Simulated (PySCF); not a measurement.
## NMR shielding calculation, with input and output: C4H6S2Si

- system: C4H6S2Si, SMILES [SiH3]Sc1cccs1
- method: GIAO PBE0/pcSseg-1 NMR shielding, non-relativistic, gas phase (PySCF 2.14.0)

The geometry comes from this level: GFN2-xTB, MD frame at 625 fs, 200 K. It belongs to a series of runs on one base structure; here: MD frame at 625 fs, 200 K. Figures and captions count atoms from 1; the log counts them from 0 in places.

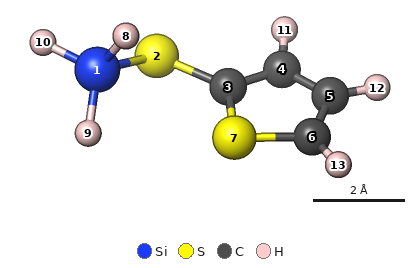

The input geometry (ball-and-stick view, seen at a tilt; atoms are numbered from 1 in the order of the input). Bond lengths as drawn: C–C 1.35 to 1.39 Å, C–H 1.06 to 1.08 Å, C–S 1.69 to 1.82 Å, H–Si 1.42 to 1.47 Å and S–Si 2.14 Å.

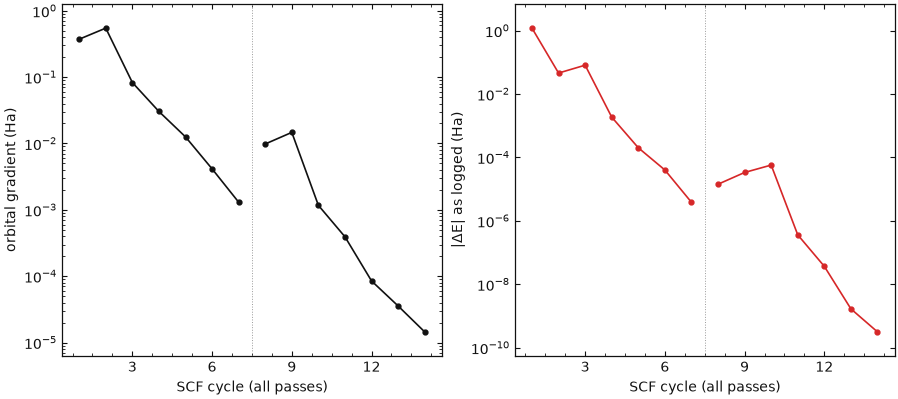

Convergence of the self-consistent field: orbital gradient and size of the energy change against the SCF cycle. The dotted line marks the change from a coarse to the final integration grid. The first 7 cycles use a coarse grid, the final grid takes over at cycle 8, and the field converges after 14 cycles in all.

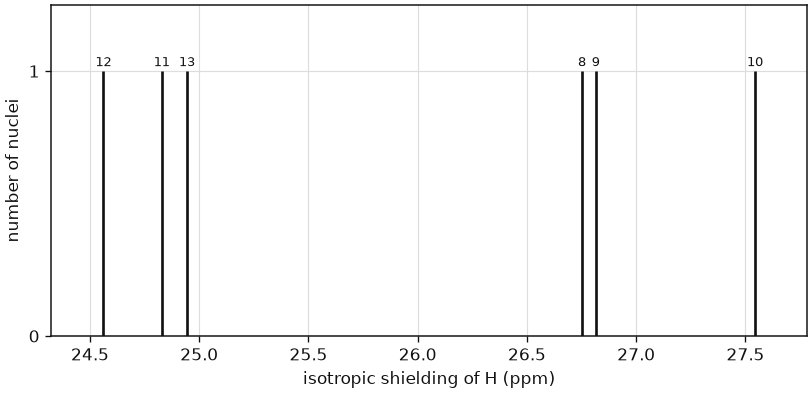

Isotropic shieldings of the hydrogen nuclei in this fixed geometry, labelled by atom number; shielding grows to the right, so chemical shift grows to the left. The least shielded is H12 (24.6 ppm), the most shielded H10 (27.5 ppm).

The input and output of the run follow.

## The input
```
{"job": {"kind": "nmr", "xc": "PBE0", "basis": "pcSseg-1", "pop": false}, "charge": 0, "multiplicity": 1}
Si     2.374500     0.397100     0.239300
S      0.857900    -0.566000     1.406700
C     -0.628900    -0.419100     0.373800
C     -1.880700    -0.460300     0.885500
C     -2.848100    -0.223700    -0.083200
C     -2.323800    -0.136900    -1.325700
S     -0.595900    -0.165000    -1.295300
H      1.874200     1.765300     0.066000
H      2.630400    -0.287100    -1.017300
H      3.501000     0.315000     1.106900
H     -2.023400    -0.361300     1.940400
H     -3.906700    -0.193400     0.109800
H     -2.811300     0.010200    -2.256300
```

The first line tells a small driver script what to run in PySCF; the rest is the geometry in Å.

Run as:
```bash
OMP_NUM_THREADS=1 python <driver script> task.json out
```

## What the program printed
```
coarse grid: 12936 points
cycle   1  E = -1241.1617091168  dE =  1.197e+00  |g| = 3.723e-01  |ddm| = 3.773e+00
cycle   2  E = -1241.1159375189  dE =  4.577e-02  |g| = 5.473e-01  |ddm| = 1.016e+00
cycle   3  E = -1241.1970510936  dE = -8.111e-02  |g| = 8.286e-02  |ddm| = 7.303e-01
cycle   4  E = -1241.1989177316  dE = -1.867e-03  |g| = 3.036e-02  |ddm| = 1.442e-01
cycle   5  E = -1241.1991189917  dE = -2.013e-04  |g| = 1.257e-02  |ddm| = 4.791e-02
cycle   6  E = -1241.1991591216  dE = -4.013e-05  |g| = 4.143e-03  |ddm| = 1.867e-02
cycle   7  E = -1241.1991629633  dE = -3.842e-06  |g| = 1.303e-03  |ddm| = 4.779e-03
final grid: 112488 points
cycle   8  E = -1241.2446993053  dE = -1.424e-05  |g| = 9.818e-03  |ddm| = 3.153e-02
cycle   9  E = -1241.2446658442  dE =  3.346e-05  |g| = 1.468e-02  |ddm| = 2.584e-02
cycle  10  E = -1241.2447230932  dE = -5.725e-05  |g| = 1.168e-03  |ddm| = 1.764e-02
cycle  11  E = -1241.2447234538  dE = -3.605e-07  |g| = 3.922e-04  |ddm| = 1.926e-03
cycle  12  E = -1241.2447234904  dE = -3.660e-08  |g| = 8.476e-05  |ddm| = 4.644e-04
cycle  13  E = -1241.2447234920  dE = -1.669e-09  |g| = 3.557e-05  |ddm| = 1.449e-04
cycle  14  E = -1241.2447234923  dE = -3.133e-10  |g| = 1.446e-05  |ddm| = 5.259e-05
converged SCF energy = -1241.2447234923

GIAO shielding tensors (ppm)
atom      isotropic    diamagn.    paramagn.     s11        s22        s33       span
  0 Si     409.367     879.178    -469.811    373.718    399.967    454.415     80.696
  1 S      588.825    1057.219    -468.395    319.163    544.965    902.347    583.184
  2 C       42.488     265.063    -222.574    -38.406     47.130    118.741    157.147
  3 C       57.279     251.687    -194.407    -23.789     56.043    139.585    163.374
  4 C       56.426     255.379    -198.953    -27.914     41.232    155.959    183.873
  5 C       54.475     262.837    -208.363    -24.179     51.710    135.893    160.072
  6 S      283.729    1058.325    -774.595    108.332    314.286    428.570    320.238
  7 H       26.752      28.824      -2.072     22.985     24.932     32.339      9.354
  8 H       26.815      29.014      -2.199     22.806     25.430     32.209      9.403
  9 H       27.544      28.807      -1.263     23.600     25.196     33.837     10.237
 10 H       24.828      31.778      -6.950     20.697     24.038     29.750      9.053
 11 H       24.562      29.514      -4.952     21.425     24.573     27.687      6.262
 12 H       24.944      31.713      -6.769     21.826     24.327     28.679      6.854
```

## Results in brief

- outcome: converged
- total energy: −1241.244723 hartree
- HOMO: −6.30 eV
- LUMO: −0.63 eV
- dipole moment: 1.40 D
- isotropic shielding, Si: 409.4 ppm
- isotropic shielding, S: 283.7 to 588.8 ppm
- isotropic shielding, C: 42.5 to 57.3 ppm
- isotropic shielding, H: 24.6 to 27.5 ppm
- hardware: 1 CPU thread, shared host
- wall time: 51 s
- peak memory: 0.78 GiB

Hardware: one thread of Intel Xeon at 2.5 GHz. The machine was shared with other jobs.
